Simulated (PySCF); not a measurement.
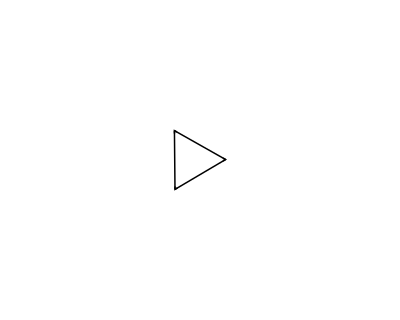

The picture comes from a calculation with PySCF.

Transcribe the drawing into SMILES.

C1CC1

What is the molecular formula?

C3H6.

An optimisation with PBE0-D3(BJ)/def2-SVP gave a structure of which point group?

D3h.

Cost: the PBE0-D3(BJ)/def2-SVP geometry optimisation behind this (9 atoms in its input) needed 5.9 s of wall time on one thread (processor not recorded).
